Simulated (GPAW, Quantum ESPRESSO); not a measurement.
# Near-edge structure at the O K edge of Ga2O3 (C2/m), part 4 of 6

Do two independent programs agree on the O K edge of Ga2O3 (C2/m)? The same cell and functional are run with XSpectra and with GPAW.

Quantum ESPRESSO 7.5 and GPAW 26.7.0; core-hole supercells, plane-wave PAW PBE.

So far. Step 8 (Spectrum with FCH, O atom 5 (Quantum ESPRESSO)): The hole costs E(hole) − E(ground) = 528.22 eV, and the lowest empty level of the hole cell lies at 10.57 eV, which puts the zero at 538.78 eV. One term is added: -8.91 eV, since the hole is spin-paired here and a spin-polarised one costs that much less in the free atom (computed apart). The photon energy is then 529.87 eV. The functional and the charged cell's background leave an error of a few eV in such absolute values.

### Step 12. Ground state of the crystal (GPAW)

Level of this step: plane-wave PAW DFT, PBE, self-consistent field (GPAW).

The second program starts from its own ground state, on the same cell and functional.

Contents of scf.py:

```python
import numpy as np
from ase import Atoms
from ase.parallel import parprint, paropen
from gpaw import GPAW, PW, FermiDirac, Mixer, MixerDif, setup_paths
from gpaw.test import gen
setup_paths.insert(0, '.')
gen('O', name='nch1s', xcname='PBE', corehole=(1, 0, 0), write_xml=True)
from gpaw.mpi import world
world.barrier()

atoms = Atoms('Ga4O6',
    cell=[[6.107, -1.51855, 0],
     [6.107, 1.51855, 0],
     [-1.3859889, 0, 5.63000874]],
    scaled_positions=[[0.34134, 0.34134, 0.68598],
     [0.65866, 0.65866, 0.31402],
     [0.9095, 0.9095, 0.2054],
     [0.0905, 0.0905, 0.7946],
     [0.5041, 0.5041, 0.7434],
     [0.4959, 0.4959, 0.2566],
     [0.8267, 0.8267, 0.4368],
     [0.1733, 0.1733, 0.5632],
     [0.8355, 0.8355, 0.8902],
     [0.1645, 0.1645, 0.1098]],
    pbc=True)
atoms.calc = calc = GPAW(legacy_gpaw=True, mode=PW(500, force_complex_dtype=True), xc='PBE', setups={4: 'nch1s'},
    kpts={'size': (8, 8, 5), 'gamma': True}, occupations=FermiDirac(0.05),
    charge=0, mixer=Mixer(0.1, 5, 50), maxiter=150,
    convergence={'density': 0.0001, 'eigenstates': 1e-6}, txt='scf.txt')
energy = atoms.get_potential_energy() + calc.get_reference_energy()
ef = calc.get_fermi_level()
out = dict(energy=energy, fermi=ef, forces=atoms.get_forces().tolist())
parprint(f'all-electron energy {energy:.4f} eV, Fermi level {ef:.4f} eV')
ev = np.array([[calc.get_eigenvalues(k, s) for k in range(len(calc.get_ibz_k_points()))] for s in range(calc.get_number_of_spins())])
out['homo'], out['lumo'], out['counts'] = ev[ev < ef].max(), ev[ev > ef].min(), sorted(set((ev < ef).sum((0, 2)).tolist()))
out['filled'] = (ev[:, 0] < ef).sum(1).tolist()
import json
with paropen('out.json', 'w') as f:
    json.dump(out, f)
```

Launch:

```sh
$ OMP_NUM_THREADS=1 mpirun -n 4 gpaw python scf.py
```

Numbers of over 12 decimals in the logs are rounded to 6 here.

The log of the run:

```text
Input parameters:
  convergence: {density: 0.0001,
                eigenstates: 1e-06}
  kpts: {gamma: True,
         size: (8, 8, 5)}
  maxiter: 150
  mixer: {backend: pulay,
          beta: 0.1,
          method: separate,
          nmaxold: 5,
          weight: 50}
  mode: {ecut: 500.0,
         force_complex_dtype: True,
         name: pw}
  occupations: {fixmagmom: False,
                name: fermi-dirac,
[...]
2s(2) :    -0.880545     1.081993
*s    :     0.119455
2p(4) :    -0.331818     0.878848
*p    :     0.668182
*d    :     0.000000
--------------------------------

Diagonalizing with gridspacing h=0.050

state   all-electron     PAW
-------------------------------
2s:      -0.880545    -0.881653
2p:      -0.331818    -0.335594
*d:                    0.049820
*f:                    0.077145
-------------------------------
all-electron energy -223841.6241 eV, Fermi level 6.3486 eV
[key lines of the parts left out:]
Converged after 16 iterations.
Dipole moment: (0.000000, -0.000000, 0.000000) |e|*Ang
Free energy:    -57.824069
Fermi level: 6.34858
```

Hardware: 4 MPI ranks of Arm Neoverse V1, shared host.

The mesh shows a gap of 2.40 eV, so the hole is first treated in a charged cell, without the excited electron.

### Step 13. Spectrum without a core hole, O atom 5 (GPAW)

This cheap baseline ignores the attraction of the hole: it shows the absorber's empty states as they are in the ground state. The data set with a hole of occupation 0 only carries the core orbital.

Contents of xas.py:

```python
import numpy as np
from ase import Atoms
from ase.parallel import parprint, paropen
from gpaw import GPAW, PW, FermiDirac, Mixer, MixerDif, setup_paths
from gpaw.test import gen
setup_paths.insert(0, '.')
gen('O', name='nch1s', xcname='PBE', corehole=(1, 0, 0), write_xml=True)
from gpaw.mpi import world
world.barrier()

atoms = Atoms('Ga4O6',
    cell=[[6.107, -1.51855, 0],
     [6.107, 1.51855, 0],
     [-1.3859889, 0, 5.63000874]],
    scaled_positions=[[0.34134, 0.34134, 0.68598],
     [0.65866, 0.65866, 0.31402],
     [0.9095, 0.9095, 0.2054],
     [0.0905, 0.0905, 0.7946],
     [0.5041, 0.5041, 0.7434],
     [0.4959, 0.4959, 0.2566],
     [0.8267, 0.8267, 0.4368],
     [0.1733, 0.1733, 0.5632],
     [0.8355, 0.8355, 0.8902],
     [0.1645, 0.1645, 0.1098]],
    pbc=True)
atoms.calc = calc = GPAW(legacy_gpaw=True, mode=PW(500, force_complex_dtype=True), xc='PBE', setups={4: 'nch1s'},
    kpts={'size': (8, 8, 5), 'gamma': True}, occupations=FermiDirac(0.02),
    charge=0, mixer=Mixer(0.1, 5, 50), maxiter=150,
    convergence={'density': 0.0001, 'eigenstates': 1e-6}, txt='scf.txt')
energy = atoms.get_potential_energy() + calc.get_reference_energy()
ef = calc.get_fermi_level()
out = dict(energy=energy, fermi=ef, forces=atoms.get_forces().tolist())
parprint(f'all-electron energy {energy:.4f} eV, Fermi level {ef:.4f} eV')
ev = np.array([[calc.get_eigenvalues(k, s) for k in range(len(calc.get_ibz_k_points()))] for s in range(calc.get_number_of_spins())])
out['homo'], out['lumo'], out['counts'] = ev[ev < ef].max(), ev[ev > ef].min(), sorted(set((ev < ef).sum((0, 2)).tolist()))
out['filled'] = (ev[:, 0] < ef).sum(1).tolist()

from ase.units import Ha
from gpaw.xas import dipole_matrix_elements
nb = int(calc.get_number_of_electrons() / 2) + 65
top, nb = nb, nb + 8 + nb // 12
nscf = calc.fixed_density(kpts={'size': (7, 7, 4), 'gamma': True}, nbands=nb,
    convergence={'bands': top, 'eigenstates': 5e-3}, maxiter=60, txt='nscf.txt')
cell = atoms.cell.array
ops = [cell.T @ U.T @ np.linalg.inv(cell.T) for U in nscf.wfs.kd.symmetry.op_scc]
filled = [24]  # bands filled in the ground state, by spin
E = np.arange(-25, 34, 0.1)
fwhm = np.interp(E, [4, 25], [0.9, 3.5])
Y, X, zero, highest = 0, 0, 1e9, 1e9
for spin in range(nscf.get_number_of_spins()):
    wfs = nscf.wfs
    mine = wfs.bd.get_slice()  # this rank's bands
    A = dipole_matrix_elements(wfs.setups[4])
    eps = np.zeros((wfs.kd.nibzkpts, nb))
    d = np.zeros((3, A.shape[1], wfs.kd.nibzkpts, nb), complex)
    for kpt in wfs.kpt_u:
        if kpt.s == spin and 4 in kpt.P_ani:
            eps[kpt.k, mine] = kpt.eps_n * Ha
            d[:, :, kpt.k, mine] = (kpt.weight * wfs.nspins / 2) ** 0.5 * np.inner(A, kpt.P_ani[4])
    world.sum(eps)
    world.sum(d)
    T = np.einsum('amkn,bmkn->abkn', d, d.conj()).real
    T = sum(np.einsum('ai,ijkn,bj->abkn', R, T, R) for R in ops) / len(ops)
    empty = np.ones_like(eps, bool) & (np.arange(nb) >= filled[spin])
    zero, highest = min(zero, eps[empty].min()), min(highest, eps[:, top - 1].min())
    lines = [(eps, T, empty)] if spin == 0 else lines + [(eps, T, empty)]
for eps, T, empty in lines:
    f = np.einsum('aakn->akn', T).reshape(3, -1)
    x = eps.ravel() - zero
    w = np.interp(x, E, fwhm) / 2.35482
    g = np.exp(-0.5 * ((E[:, None] - x) / w) ** 2) / (w * (2 * np.pi) ** 0.5)
    Y = Y + (f * empty.ravel()) @ g.T
    X = X + (f * ~empty.ravel()) @ g.T
out.update(E=E.round(2).tolist(), xas=Y.tolist(), xes=X.tolist(), zero=zero, valid=highest - zero, nk=len(eps), nb=nb)
for i in range(0, len(E), 10):
    parprint(f'{E[i]:7.2f}', *(f'{v:10.3e}' for v in Y[:, i]))
import json
with paropen('out.json', 'w') as f:
    json.dump(out, f)
```

Launch:

```sh
$ OMP_NUM_THREADS=1 mpirun -n 4 gpaw python xas.py
```

The log of the run:

```text
Input parameters:
  convergence: {density: 0.0001,
                eigenstates: 1e-06}
  kpts: {gamma: True,
         size: (8, 8, 5)}
  maxiter: 150
  mixer: {backend: pulay,
          beta: 0.1,
          method: separate,
          nmaxold: 5,
          weight: 50}
  mode: {ecut: 500.0,
         force_complex_dtype: True,
         name: pw}
  occupations: {fixmagmom: False,
                name: fermi-dirac,
[...]
*p    :     0.668182
*d    :     0.000000
--------------------------------

Diagonalizing with gridspacing h=0.050

state   all-electron     PAW
-------------------------------
2s:      -0.880545    -0.881653
2p:      -0.331818    -0.335594
*d:                    0.049820
*f:                    0.077145
-------------------------------
all-electron energy -223841.6241 eV, Fermi level 5.7111 eV
[...]
32.00  5.716e-05  5.073e-05  7.163e-05
  33.00  4.717e-05  5.571e-05  7.741e-05
[key lines of the parts left out:]
Converged after 16 iterations.
Dipole moment: (0.000000, -0.000000, 0.000000) |e|*Ang
Free energy:    -57.824069
Fermi level: 5.71108
```

The O K spectrum, O atom 5, no core hole (energy from the lowest empty level; intensity scaled to a mean of 1 over the first 20 eV; polarised curves are means over the symmetry-equivalent atoms):

```tsv
E (eV)	isotropic	ε ∥ x	ε ∥ y	ε ∥ z
-2.0	0.00	0.00	0.00	0.00
-0.5	0.00	0.00	0.00	0.00
1.0	0.05	0.06	0.05	0.04
2.5	0.26	0.37	0.23	0.18
4.0	0.97	1.49	1.06	0.35
5.5	1.44	2.04	1.73	0.54
7.0	1.75	1.60	2.31	1.32
8.5	1.50	1.22	2.18	1.11
10.0	2.07	2.53	1.99	1.69
11.5	1.59	1.95	1.25	1.57
13.0	0.85	0.83	0.70	1.02
14.5	0.68	0.64	0.66	0.73
16.0	0.69	0.72	0.62	0.73
17.5	0.64	0.66	0.53	0.74
19.0	0.58	0.55	0.61	0.58
20.5	0.57	0.53	0.69	0.48
22.0	0.63	0.70	0.74	0.45
23.5	0.80	0.97	0.94	0.48
25.0	0.85	0.91	1.16	0.46
26.5	0.74	0.65	1.13	0.44
28.0	0.67	0.61	0.90	0.51
29.5	0.69	0.73	0.68	0.65
```

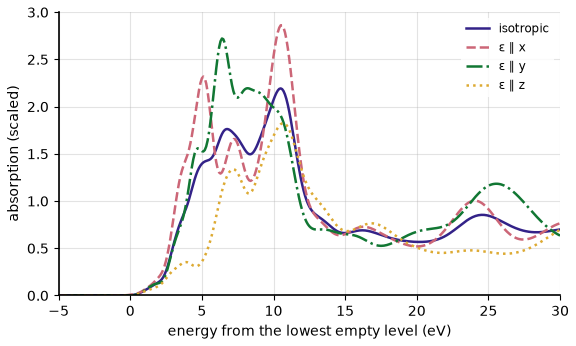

The O K edge, O atom 5, no core hole: main maxima at 6.8 and 10.5 eV.

Main maxima below 24 eV (height): 6.8 eV (1.76) and 10.5 eV (2.19). 

The same matrix elements for filled bands give the O K emission of O atom 5 (ground-state approximation; energy from the lowest empty level, largest value 1):

```tsv
E (eV)	emission
-24.0	0.00
-22.5	0.00
-21.0	0.00
-19.5	0.00
-18.0	0.00
-16.5	0.00
-15.0	0.00
-13.5	0.00
-12.0	0.00
-10.5	0.00
-9.0	0.22
-7.5	0.31
-6.0	0.63
-4.5	0.73
-3.0	1.00
-1.5	0.02
0.0	0.00
1.5	0.00
3.0	0.00
```

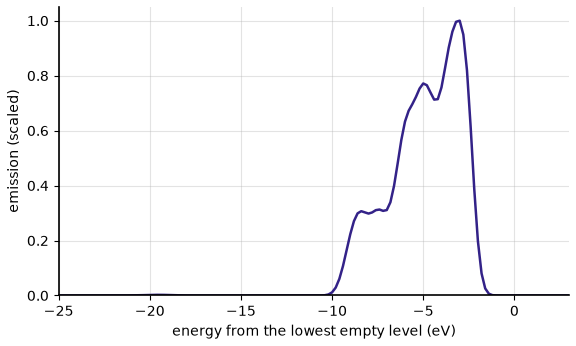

X-ray emission from the filled bands.

Emission maxima: -3.0 eV (1.00).

### Step 14. Reference energy of the supercell (GPAW)

Total energies of two programs can't be mixed, so the cell and mesh of GPAW's hole run get a reference energy of their own.

Contents of scf.py:

```python
import numpy as np
from ase import Atoms
from ase.parallel import parprint, paropen
from gpaw import GPAW, PW, FermiDirac, Mixer, MixerDif, setup_paths
from gpaw.test import gen
setup_paths.insert(0, '.')
gen('O', name='nch1s', xcname='PBE', corehole=(1, 0, 0), write_xml=True)
from gpaw.mpi import world
world.barrier()

atoms = Atoms('Ga12O18',
    cell=[[1.3859889, -3.0371, -5.63000874],
     [-4.7210111, 1.51855, -5.63000874],
     [6.107, 4.55565, 0]],
    scaled_positions=[[0.88402, 0.43, 0.11268],
     [0.55068667, 0.76333333, 0.44601333],
     [0.21735333, 0.09666667, 0.77934667],
     [0.44931333, 0.23666667, 0.55398667],
     [0.11598, 0.57, 0.88732],
     [0.78264667, 0.90333333, 0.22065333],
     [0.77256667, 0.02203333, 0.84103333],
     [0.43923333, 0.35536667, 0.17436667],
     [0.1059, 0.6887, 0.5077],
     [0.56076667, 0.64463333, 0.82563333],
     [0.22743333, 0.97796667, 0.15896667],
     [0.8941, 0.3113, 0.4923],
     [0.0085, 0.2481, 0.2563],
     [0.67516667, 0.58143333, 0.58963333],
     [0.34183333, 0.91476667, 0.92296667],
     [0.32483333, 0.41856667, 0.41036667],
     [0.9915, 0.7519, 0.7437],
     [0.65816667, 0.08523333, 0.07703333],
     [0.5355, 0.0277, 0.6811],
     [0.20216667, 0.36103333, 0.01443333],
     [0.86883333, 0.69436667, 0.34776667],
     [0.79783333, 0.63896667, 0.98556667],
     [0.4645, 0.9723, 0.3189],
     [0.13116667, 0.30563333, 0.65223333],
     [0.24203333, 0.86776667, 0.53876667],
     [0.9087, 0.2011, 0.8721],
     [0.57536667, 0.53443333, 0.20543333],
     [0.0913, 0.7989, 0.1279],
     [0.75796667, 0.13223333, 0.46123333],
     [0.42463333, 0.46556667, 0.79456667]],
    pbc=True)
atoms.calc = calc = GPAW(legacy_gpaw=True, mode=PW(500, force_complex_dtype=True), xc='PBE', setups={12: 'nch1s'},
    kpts={'size': (3, 3, 3), 'gamma': True}, occupations=FermiDirac(0.02),
    charge=0, mixer=Mixer(0.1, 5, 50), maxiter=150,
    convergence={'density': 0.0001, 'eigenstates': 1e-6}, txt='scf.txt')
energy = atoms.get_potential_energy() + calc.get_reference_energy()
ef = calc.get_fermi_level()
out = dict(energy=energy, fermi=ef, forces=atoms.get_forces().tolist())
parprint(f'all-electron energy {energy:.4f} eV, Fermi level {ef:.4f} eV')
ev = np.array([[calc.get_eigenvalues(k, s) for k in range(len(calc.get_ibz_k_points()))] for s in range(calc.get_number_of_spins())])
out['homo'], out['lumo'], out['counts'] = ev[ev < ef].max(), ev[ev > ef].min(), sorted(set((ev < ef).sum((0, 2)).tolist()))
out['filled'] = (ev[:, 0] < ef).sum(1).tolist()
import json
with paropen('out.json', 'w') as f:
    json.dump(out, f)
```

Launch:

```sh
$ OMP_NUM_THREADS=1 mpirun -n 4 gpaw python scf.py
```

The log of the run:

```text
Input parameters:
  convergence: {density: 0.0001,
                eigenstates: 1e-06}
  kpts: {gamma: True,
         size: (3, 3, 3)}
  maxiter: 150
  mixer: {backend: pulay,
          beta: 0.1,
          method: separate,
          nmaxold: 5,
          weight: 50}
  mode: {ecut: 500.0,
         force_complex_dtype: True,
         name: pw}
  occupations: {fixmagmom: False,
                name: fermi-dirac,
[...]
2s(2) :    -0.880545     1.081993
*s    :     0.119455
2p(4) :    -0.331818     0.878848
*p    :     0.668182
*d    :     0.000000
--------------------------------

Diagonalizing with gridspacing h=0.050

state   all-electron     PAW
-------------------------------
2s:      -0.880545    -0.881653
2p:      -0.331818    -0.335594
*d:                    0.049820
*f:                    0.077145
-------------------------------
all-electron energy -671524.8888 eV, Fermi level 5.7182 eV
[key lines of the parts left out:]
Converged after 16 iterations.
Dipole moment: (-0.000000, 0.000000, 0.000000) |e|*Ang
Free energy:   -173.488896
Fermi level: 5.71816
```

Reference energy: -671524.889 eV with the cores included.

[end of part 4 of 6]

[Banner, clock and machine lines of the logs are left out without a mark of their own.]

[Logs are printed without paths, hosts, clocks, repeated set-up lines and the standing remarks that a program may print on its own settings, such as how far it seeks lower states.]

[Hosts, paths, dates, database ids (printed as entryN), source tags and the programs' standing remarks are cut or masked in the printed files.]

[Lists of maxima count a maximum above −3 eV only where it reaches 4 % of the highest in the window and stands out from its surroundings by 2 % of it (1.5 % where it reaches 55 %); shoulders and weaker maxima are passed over, and of the rest the first, up to two pre-edge ones and the few strongest are named.]
